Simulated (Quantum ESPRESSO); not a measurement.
# Magnetic starts on NiO2 monolayer

Several magnetic starts are tried on NiO2 monolayer.

Method: PBE with U = 5.1 eV on Ni d, ortho-atomic projectors; plane waves, U on orthogonalised atomic orbitals unless named otherwise, collinear spin, no spin–orbit coupling, in Quantum ESPRESSO 7.5.

## 1. The structure

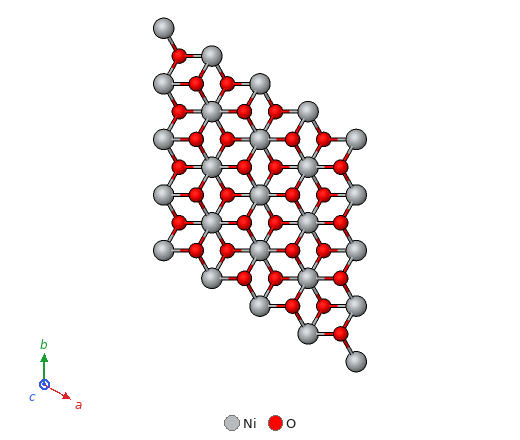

The cell as given, from above (nickel light grey, oxygen red). 4×4×1 cells are drawn. Some periodic images of atoms are drawn too.

The cell holds 3 atoms: 1 Ni and 2 O. Cell: a = 2.815 Å, b = 2.814 Å, c = 17.091 Å, α = 90.0°, β = 90.0°, γ = 120.0°. It derives from NiO2. one layer cut from the bulk crystal, unrelaxed, 15 A of vacuum. Vacuum lies along c.

As a file:

```cif
data_structure
_symmetry_space_group_name_H-M 'P 1'
_symmetry_Int_Tables_number 1
_cell_length_a 2.8146
_cell_length_b 2.8141
_cell_length_c 17.0907
_cell_angle_alpha 90.000
_cell_angle_beta 90.000
_cell_angle_gamma 119.994
_cell_volume 117.24
loop_
_atom_site_label
_atom_site_type_symbol
_atom_site_fract_x
_atom_site_fract_y
_atom_site_fract_z
_atom_site_occupancy
Ni1 Ni 0.00000 0.00000 0.50000 1
O2 O 0.67631 0.33816 0.56117 1
O3 O 0.32369 0.66184 0.43883 1
```

## 2. Which atoms carry moments

One run in the crystal's own cell, under PBE with U = 5.1 eV on Ni d, ortho-atomic projectors, Quantum ESPRESSO with GBRV potentials, shows which elements keep a moment. Transition or f elements with 0.3 μB or more enter the spin model; moments induced on other atoms do not.

Input file pw.in:

```
&control
  calculation = 'scf'
  prefix = 'pw'
  outdir = './tmp/'
  pseudo_dir = './pseudo/'
  verbosity = 'low'
/
&system
  ibrav = 0
  nat = 3
  ntyp = 2
  ecutwfc = 45
  ecutrho = 360
  nbnd = 25
  occupations = 'smearing'
  smearing = 'fd'
  degauss = 0.00367493
  nspin = 2
  starting_magnetization(1) = 0.1111
/
&electrons
  conv_thr = 7.5e-09
  electron_maxstep = 120
  mixing_beta = 0.3
  mixing_mode = 'plain'
/
ATOMIC_SPECIES
  Ni 58.6934 Ni.upf
  O 15.9990 O.upf
CELL_PARAMETERS angstrom
  2.81463536 -0.00000021 0.00000000
  -1.40678236 2.43723679 0.00000000
  0.00000000 0.00000000 17.09069100
ATOMIC_POSITIONS crystal
  Ni 0.00000000 0.00000000 0.50000000
  O 0.67631200 0.33815600 0.56116500
  O 0.32368800 0.66184400 0.43883500
K_POINTS automatic
  10 10 1 0 0 0
HUBBARD {ortho-atomic}
U Ni-3d 5.1
```

The run is started by

```sh
> OMP_NUM_THREADS=1 mpirun -n 4 pw.x -nk 4 -in pw.in > pw.out
```

The log of the run:

```text
Program PWSCF v.7.5 starts
[...]
unit-cell volume          =     791.1814 (a.u.)^3
     number of atoms/cell      =            3
[...]
number of electrons       =        30.00
     number of Kohn-Sham states=           25
     kinetic-energy cutoff     =      45.0000  Ry
     charge density cutoff     =     360.0000  Ry
     scf convergence threshold =      7.5E-09
[...]
Exchange-correlation= SLA  PW   PBE  PBE
[...]
Hubbard projectors: ortho-atomic
     Hubbard parameters of DFT+U (Dudarev formulation) in eV:
[...]
atomic species   magnetization
[...]
2 Sym. Ops., with inversion, found
[...]
number of k points=    52  Fermi-Dirac smearing, width (Ry)=  0.0037
[...]
Number of occupied Hubbard levels =    8.0000
     Atomic wfc used for Hubbard projectors are orthogonalized
[...]
iteration #  1     ecut=    45.00 Ry     beta= 0.30
[...]
Number of occupied Hubbard levels =    2.4581
     total energy              =    -387.68319093 Ry
     estimated scf accuracy    <      51.41349834 Ry
     total magnetization       =     2.02 Bohr mag/cell
     absolute magnetization    =     2.03 Bohr mag/cell
     iteration #  2     ecut=    45.00 Ry     beta= 0.30
[...]
total energy              =    -406.62728923 Ry
     estimated scf accuracy    <      28.24293044 Ry
     total magnetization       =     0.11 Bohr mag/cell
     absolute magnetization    =     0.13 Bohr mag/cell
     iteration #  3     ecut=    45.00 Ry     beta= 0.30
[...]
total energy              =    -407.19167181 Ry
     estimated scf accuracy    <       5.16248438 Ry
     total magnetization       =     0.10 Bohr mag/cell
     absolute magnetization    =     0.35 Bohr mag/cell
[...]
total energy              =    -407.53271036 Ry
[...]
iteration # 23     ecut=    45.00 Ry     beta= 0.30
[...]
total energy              =    -407.53271073 Ry
     estimated scf accuracy    <          8.0E-09 Ry
     total magnetization       =     0.00 Bohr mag/cell
     absolute magnetization    =     0.00 Bohr mag/cell
     iteration # 24     ecut=    45.00 Ry     beta= 0.30
[...]
Magnetic moment per site  (integrated on atomic sphere of radius R)
     atom   1 (R=0.282)  charge= 15.2066  magn=  0.0003
     atom   2 (R=0.282)  charge=  5.1484  magn= -0.0001
     atom   3 (R=0.282)  charge=  5.1484  magn= -0.0001
     End of self-consistent calculation
     =================== HUBBARD OCCUPATIONS ===================
     ------------------------ ATOM    1 ------------------------
     Tr[ns(  1)] (up, down, total) =   4.08617  4.08586  8.17203
     Atomic magnetic moment for atom   1 =   0.00031
     SPIN  1
     eigenvalues:
       0.552  0.557  0.992  0.992  0.993
     eigenvectors (columns):
      -0.000 -0.005  0.450  0.000 -0.893
       0.404 -0.689  0.468 -0.294  0.239
[...]
occupation matrix ns (before diag.):
[...]
SPIN  2
     eigenvalues:
[...]
eigenvectors (columns):
[...]
occupation matrix ns (before diag.):
[...]
0.001  0.000  0.210  0.838 -0.003
       0.001  0.210  0.000 -0.003  0.834
     Number of occupied Hubbard levels =    8.1720
     Number of k-points >= 100: set verbosity='high' to print the bands.
     the Fermi energy is    -3.9948 ev
!    total energy              =    -407.53271092 Ry
     estimated scf accuracy    <          3.2E-09 Ry
     smearing contrib. (-TS)   =      -0.00000000 Ry
     internal energy E=F+TS    =    -407.53271092 Ry
     The total energy is F=E-TS. E is the sum of the following terms:
     one-electron contribution =   -2006.52549744 Ry
     hartree contribution      =    1003.86006949 Ry
     xc contribution           =     -49.72191077 Ry
     ewald contribution        =     644.66096020 Ry
     Hubbard energy            =       0.19366760 Ry
     total magnetization       =     0.00 Bohr mag/cell
     absolute magnetization    =     0.00 Bohr mag/cell
     convergence has been achieved in  24 iterations
=------------------------------------------------------------------------------=
   JOB DONE.
=------------------------------------------------------------------------------=
```

Elapsed: 94 s, on 4 MPI ranks of Arm Neoverse V2, shared host; peak memory 0.98 GiB.

No atom keeps a moment above 0.05 μB.

The run ends non-magnetic; no element reaches 0.3 μB.

## 3. Parallel start

The parallel start is run again with a narrower occupation width, which is kinder to small moments.

Changes to pw.in since step 2:

```diff
@@ -16,3 +16,3 @@
   smearing = 'fd'
-  degauss = 0.00367493
+  degauss = 0.00293995
   nspin = 2
```

The log of the run:

```text
[banner, memory and clock lines left out]
Program PWSCF v.7.5 starts
[...]
unit-cell volume          =     791.1814 (a.u.)^3
     number of atoms/cell      =            3
[...]
number of electrons       =        30.00
     number of Kohn-Sham states=           25
     kinetic-energy cutoff     =      45.0000  Ry
     charge density cutoff     =     360.0000  Ry
     scf convergence threshold =      7.5E-09
[...]
Exchange-correlation= SLA  PW   PBE  PBE
[...]
Hubbard projectors: ortho-atomic
     Hubbard parameters of DFT+U (Dudarev formulation) in eV:
[...]
atomic species   magnetization
[...]
2 Sym. Ops., with inversion, found
[...]
number of k points=    52  Fermi-Dirac smearing, width (Ry)=  0.0029
[...]
Number of occupied Hubbard levels =    8.0000
     Atomic wfc used for Hubbard projectors are orthogonalized
[...]
iteration #  1     ecut=    45.00 Ry     beta= 0.30
[...]
Number of occupied Hubbard levels =    2.4617
     total energy              =    -387.71523569 Ry
     estimated scf accuracy    <      51.34647399 Ry
     total magnetization       =     2.03 Bohr mag/cell
     absolute magnetization    =     2.04 Bohr mag/cell
     iteration #  2     ecut=    45.00 Ry     beta= 0.30
[...]
total energy              =    -406.62476104 Ry
     estimated scf accuracy    <      28.21474407 Ry
     total magnetization       =     0.11 Bohr mag/cell
     absolute magnetization    =     0.13 Bohr mag/cell
     iteration #  3     ecut=    45.00 Ry     beta= 0.30
[...]
total energy              =    -407.19301733 Ry
     estimated scf accuracy    <       5.14745582 Ry
     total magnetization       =     0.09 Bohr mag/cell
     absolute magnetization    =     0.35 Bohr mag/cell
[...]
total energy              =    -407.53270994 Ry
[...]
iteration # 23     ecut=    45.00 Ry     beta= 0.30
[...]
total energy              =    -407.53271086 Ry
     estimated scf accuracy    <          9.3E-09 Ry
     total magnetization       =     0.00 Bohr mag/cell
     absolute magnetization    =     0.00 Bohr mag/cell
     iteration # 24     ecut=    45.00 Ry     beta= 0.30
[...]
Magnetic moment per site  (integrated on atomic sphere of radius R)
     atom   1 (R=0.282)  charge= 15.2066  magn=  0.0003
     atom   2 (R=0.282)  charge=  5.1484  magn= -0.0002
     atom   3 (R=0.282)  charge=  5.1484  magn= -0.0002
     End of self-consistent calculation
     =================== HUBBARD OCCUPATIONS ===================
     ------------------------ ATOM    1 ------------------------
     Tr[ns(  1)] (up, down, total) =   4.08618  4.08585  8.17203
     Atomic magnetic moment for atom   1 =   0.00033
     SPIN  1
     eigenvalues:
       0.552  0.557  0.992  0.992  0.993
     eigenvectors (columns):
      -0.000 -0.005  0.450  0.000 -0.893
       0.404 -0.689  0.468 -0.294  0.239
[...]
occupation matrix ns (before diag.):
[...]
SPIN  2
     eigenvalues:
[...]
eigenvectors (columns):
[...]
occupation matrix ns (before diag.):
[...]
0.001  0.000  0.210  0.838 -0.003
       0.001  0.210  0.000 -0.003  0.834
     Number of occupied Hubbard levels =    8.1720
     Number of k-points >= 100: set verbosity='high' to print the bands.
     the Fermi energy is    -3.9686 ev
!    total energy              =    -407.53271092 Ry
     estimated scf accuracy    <          3.3E-09 Ry
     smearing contrib. (-TS)   =      -0.00000000 Ry
     internal energy E=F+TS    =    -407.53271092 Ry
     The total energy is F=E-TS. E is the sum of the following terms:
     one-electron contribution =   -2006.52560595 Ry
     hartree contribution      =    1003.86018439 Ry
     xc contribution           =     -49.72191707 Ry
     ewald contribution        =     644.66096020 Ry
     Hubbard energy            =       0.19366750 Ry
     total magnetization       =     0.00 Bohr mag/cell
     absolute magnetization    =     0.00 Bohr mag/cell
     convergence has been achieved in  24 iterations
```

It took 92 s on 4 MPI ranks; peak memory 1.1 GiB; 6.2 min of CPU time.

No atom keeps a moment above 0.05 μB.

The run ends non-magnetic.

## 4. Compensated q=(0,1/2,0) +− start

Some crystals lose a parallel moment but keep an opposed one, so this pattern is tried.

Input file pw.in:

```
&control
  calculation = 'scf'
  prefix = 'pw'
  outdir = './tmp/'
  pseudo_dir = './pseudo/'
  verbosity = 'low'
/
&system
  ibrav = 0
  nat = 6
  ntyp = 3
  ecutwfc = 45
  ecutrho = 360
  nbnd = 42
  occupations = 'smearing'
  smearing = 'fd'
  degauss = 0.00293995
  nspin = 2
  starting_magnetization(1) = 0.1111
  starting_magnetization(2) = -0.1111
/
&electrons
  conv_thr = 1.5e-08
  electron_maxstep = 120
  mixing_beta = 0.3
  mixing_mode = 'plain'
/
ATOMIC_SPECIES
  Ni1 58.6934 Ni.upf
  Ni2 58.6934 Ni.upf
  O 15.9990 O.upf
CELL_PARAMETERS angstrom
  2.81463536 -0.00000021 0.00000000
  -2.81356472 4.87447358 0.00000000
  0.00000000 0.00000000 17.09069100
ATOMIC_POSITIONS crystal
  Ni1 0.00000000 0.00000000 0.50000000
  Ni2 0.00000000 0.50000000 0.50000000
  O 0.67631200 0.16907800 0.56116500
  O 0.67631200 0.66907800 0.56116500
  O 0.32368800 0.33092200 0.43883500
  O 0.32368800 0.83092200 0.43883500
K_POINTS automatic
  10 5 1 0 0 0
HUBBARD {ortho-atomic}
U Ni1-3d 5.1
U Ni2-3d 5.1
```

The log of the run:

```text
[banner, memory and clock lines left out]
Program PWSCF v.7.5 starts
[...]
unit-cell volume          =    1582.3628 (a.u.)^3
     number of atoms/cell      =            6
[...]
number of electrons       =        60.00
     number of Kohn-Sham states=           42
     kinetic-energy cutoff     =      45.0000  Ry
     charge density cutoff     =     360.0000  Ry
[...]
The total energy is F=E-TS. E is the sum of the following terms:
     one-electron contribution =   -4013.04995464 Ry
     hartree contribution      =    2007.71903369 Ry
     xc contribution           =     -99.44375741 Ry
     ewald contribution        =    1289.32192040 Ry
     Hubbard energy            =       0.38733614 Ry
     total magnetization       =    -0.00 Bohr mag/cell
     absolute magnetization    =     0.00 Bohr mag/cell
     convergence has been achieved in  26 iterations
[key lines of the parts left out:]
!    total energy              =    -815.06542181 Ry
the Fermi energy is    -3.9718 ev
```

The job ended after 3.3 min (4 MPI ranks; peak memory 1.6 GiB).

No atom keeps a moment above 0.05 μB.

The run ends non-magnetic.

## 5. Compensated q=(1/2,0,0) +− start

Some crystals lose a parallel moment but keep an opposed one, so this pattern is tried.

This run holds the same structure in another cell (a 2.815 → 5.629 Å, b 5.628 → 2.814 Å).

Changes to pw.in since step 4:

```diff
@@ -32,4 +32,4 @@
 CELL_PARAMETERS angstrom
-  2.81463536 -0.00000021 0.00000000
-  -2.81356472 4.87447358 0.00000000
+  5.62927072 -0.00000042 0.00000000
+  -1.40678236 2.43723679 0.00000000
   0.00000000 0.00000000 17.09069100
@@ -37,9 +37,9 @@
   Ni1 0.00000000 0.00000000 0.50000000
-  Ni2 0.00000000 0.50000000 0.50000000
-  O 0.67631200 0.16907800 0.56116500
-  O 0.67631200 0.66907800 0.56116500
-  O 0.32368800 0.33092200 0.43883500
-  O 0.32368800 0.83092200 0.43883500
+  Ni2 0.50000000 0.00000000 0.50000000
+  O 0.33815600 0.33815600 0.56116500
+  O 0.83815600 0.33815600 0.56116500
+  O 0.16184400 0.66184400 0.43883500
+  O 0.66184400 0.66184400 0.43883500
 K_POINTS automatic
-  10 5 1 0 0 0
+  5 10 1 0 0 0
 HUBBARD {ortho-atomic}
```

The log of the run:

```text
[banner, memory and clock lines left out]
Program PWSCF v.7.5 starts
[...]
unit-cell volume          =    1582.3628 (a.u.)^3
     number of atoms/cell      =            6
[...]
number of electrons       =        60.00
     number of Kohn-Sham states=           42
     kinetic-energy cutoff     =      45.0000  Ry
     charge density cutoff     =     360.0000  Ry
[...]
The total energy is F=E-TS. E is the sum of the following terms:
     one-electron contribution =   -4013.05109894 Ry
     hartree contribution      =    2007.72023001 Ry
     xc contribution           =     -99.44380882 Ry
     ewald contribution        =    1289.32192040 Ry
     Hubbard energy            =       0.38733542 Ry
     total magnetization       =    -0.00 Bohr mag/cell
     absolute magnetization    =     0.00 Bohr mag/cell
     convergence has been achieved in  24 iterations
[key lines of the parts left out:]
!    total energy              =    -815.06542192 Ry
the Fermi energy is    -3.9774 ev
```

Wall time 3.2 min (4 MPI ranks); peak memory 1.6 GiB.

No atom keeps a moment above 0.05 μB.

The run ends non-magnetic.

## 6. Summary of results

```
start “parallel +”                 : non-magnetic
start “compensated q=(0,1/2,0) +−” : non-magnetic
start “compensated q=(1/2,0,0) +−” : non-magnetic
```

In words: NiO2 monolayer keeps no moment at this level from any start that finished.

[Logs and program files are shortened in this print: banners, set-up blocks, solver, clock and traceback lines can be left out without a mark of their own.]

[Logs are printed without paths, hosts, clocks, repeated set-up lines and the standing remarks that a program may print on its own settings, such as how far it seeks lower states.]

[Hosts, paths, dates, database ids (printed as entryN), source tags and the programs' standing remarks are cut or masked in the printed files.]

[Where a cell is said to come from a database of computed structures, the database is the Materials Project.]
